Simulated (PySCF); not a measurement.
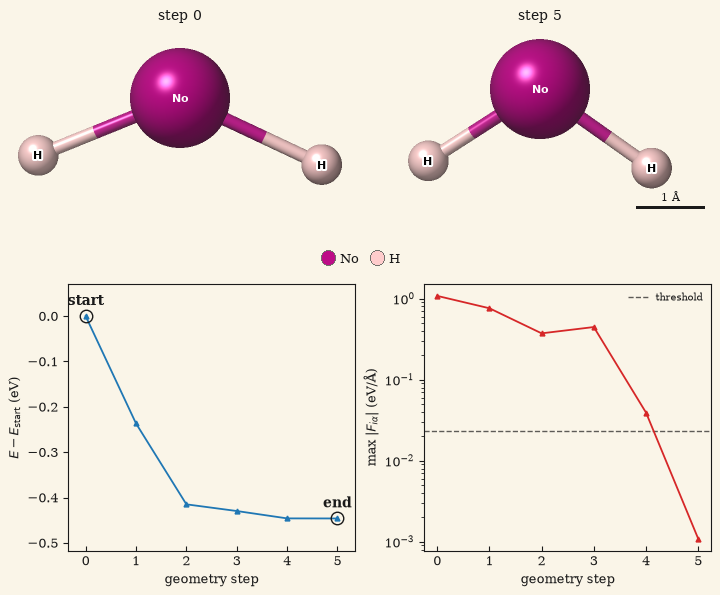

First and last geometry of a relaxation of NoH2, with the history of the run. Style: ball-and-stick. Shown at a tilt.

Theory: RKS PBE0, No Stuttgart RSC 1997 with ECP60, H def2-SVP; non-relativistic Hamiltonian with scalar-relativistic core potentials; density fitting (PySCF).

Input file:
```
mol = gto.M(atom='''
No     0.00000     0.00000    -0.00731
H      2.11580    -0.00000     0.93959
H     -2.11580     0.00000     0.93959''',
    basis={'No': 'Stuttgart RSC 1997', 'H': 'def2-SVP'},
    ecp={'No': 'Stuttgart RSC 1997'},
    charge=0, spin=0)
mf = dft.RKS(mol, xc='PBE0')
mf.grids.atom_grid = (50, 194)  # f atoms: at least (60, 302), unpruned
mf = mf.density_fit()  # No AutoAux, H def2-universal-JKFIT
mf.conv_tol = 1e-08; mf.max_cycle = 55
mf.kernel(dm0)
# quasi-Newton relaxation in Cartesian coordinates to a largest gradient under 0.00045 Eh/bohr, steps kept in the point group
```

Run as
```bash
OMP_NUM_THREADS=2 python run.py
```

**Did the run converge, and what did it change?**

It converged. The energy falls by 0.446 eV in 5 geometry steps. The largest force component goes from 1.1 to 0.0011 eV/Å. The largest moves after the best rigid fit, 0.45 Å, are those of H2 and H3. By element the largest moves are H 0.45 Å, No 0.14 Å. Near-neighbour distances that change, for instance: No1–H2 2.318 → 2.025 Å. Bond angles that change, for instance: H2–No1–H3 131.8° → 110.7°.

Time and hardware: the PySCF run behind this (3 atoms in its input) needed 20 s of wall time on 2 threads of Intel Xeon Platinum 8488C (Sapphire Rapids). The host was shared, so the time is rough.
